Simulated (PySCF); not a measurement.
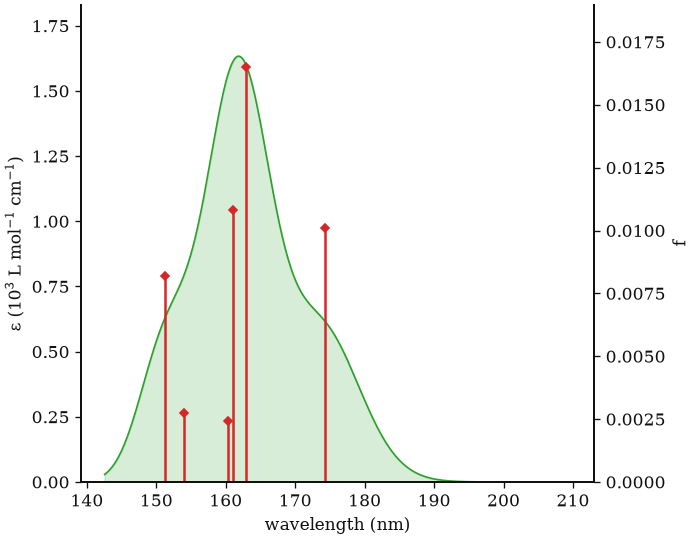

Vertical TDDFT excitations, PBE0/def2-SVPD in PySCF, at a GFN2-xTB geometry (no frequency check), gas phase. The lowest 6 singlet states are shown; each is broadened by a Gaussian of 1/e half-width 0.30 eV. Sticks give oscillator strengths (right axis).

Which molecule gives this spectrum?
A. C₅H₆BCl₂⁺, SMILES ClB(Cl)[C@H]1[CH+]C=CC1
B. C₇H₁₂O, SMILES CC[C@@]12CCC[C@@H]1O2
C. C₆H₅FO, SMILES C#CCC(=O)C(=C)F

Option B. Its lowest singlet lies at 7.11 eV (f = 0.010) and the brightest of those computed is S2 at 7.61 eV (163 nm), f = 0.017, mainly HOMO−1 → LUMO (94 %).

Caveats: states above the negative HOMO energy depend on the basis; the tight-binding geometry is rougher than a DFT one and adds to the error; one conformer of a flexible molecule; core orbitals are frozen in the response.

Time and hardware: 3 timed runs behind this (TDDFT PBE0/def2-SVPD; inputs of 13 to 20 atoms) took 39 to 56 s of wall time each, on one thread of Arm Neoverse V1 or Intel Xeon Platinum 8259CL. The hosts were shared, so the times are rough.
